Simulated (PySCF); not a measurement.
| atom | x (Å) | y (Å) | z (Å) |
| --- | --- | --- | --- |
| C | -1.4992 | 1.8572 | -0.3127 |
| N | -1.6421 | 1.0800 | 0.6604 |
| C | -1.5449 | -0.3260 | 0.4811 |
| Si | 0.1459 | -0.8806 | 1.1934 |
| N | 1.4367 | -0.2111 | 0.2396 |
| Si | 1.8540 | -0.5377 | -1.3981 |
| F | 0.5623 | -0.3207 | -2.3363 |
| H | -1.5413 | 2.9213 | -0.1302 |
| H | -1.3381 | 1.5315 | -1.3455 |
| H | -2.3467 | -0.7942 | 1.0538 |
| H | -1.6327 | -0.6326 | -0.5716 |
| H | 0.3396 | -0.3553 | 2.5417 |
| H | 0.2255 | -2.3425 | 1.1152 |
| H | 1.9711 | 0.5114 | 0.6906 |
| H | 2.8255 | 0.4493 | -1.8339 |
| H | 2.1767 | -1.9409 | -1.5963 |

Geometry: GFN2-xTB.

These are results of PBE0/pcSseg-1, SCF density, gas phase, non-relativistic (PySCF 2.14.0), not measurements.

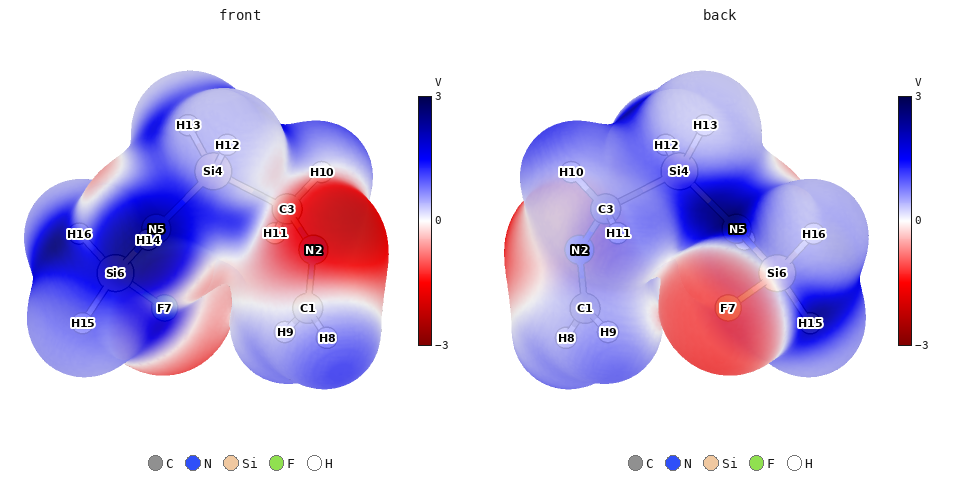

C2H9FN2Si2 (SMILES C=NC[SiH2]N[SiH2]F). The electrostatic potential painted on the density surface at 0.004 e/bohr³, seen from the front and from behind; the colour scale runs from red (negative) to blue (positive).

Q: Where is the surface potential most negative and most positive?

A: The most negative region (about −2.1 V) lies over N2, the most positive (about +2.6 V) over Si4, Si6 and H14. N2 is a likely acceptor of a hydrogen bond.

Q: How polar is the molecule by this calculation?

A: Its dipole moment is 1.69 D.

Timing: the PBE0/pcSseg-1 NMR shielding run behind this (16 atoms in its input) needed 63 s of wall time on one thread of Arm Neoverse N1, with a peak memory of 0.82 GiB. The host was shared with other jobs, which can slow a run.
